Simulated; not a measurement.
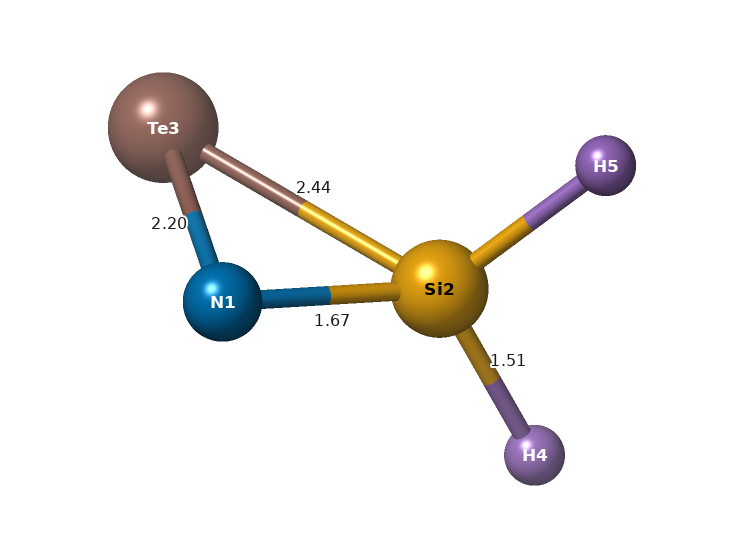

Bond lengths are marked in Å; every bond is drawn as one stick. The species has charge −1 and is a spin singlet. The geometry was computed by an optimisation with PBE0-D4/def2-TZVPD. No frequency run is at hand to confirm it as a minimum.

> Assign a bond order to each marked bond.

N1–Si2 single; N1–Te3 single; Si2–Te3 single; Si2–H4 single. This is one Lewis structure.

> Write the SMILES.

[N-]1[SiH2][Te]1

The PBE0-D4/def2-TZVPD relaxation behind this (5 atoms in its input) took 46 s of wall time on 2 threads of Arm Neoverse N1. The host was shared with other jobs. The program was a development build.
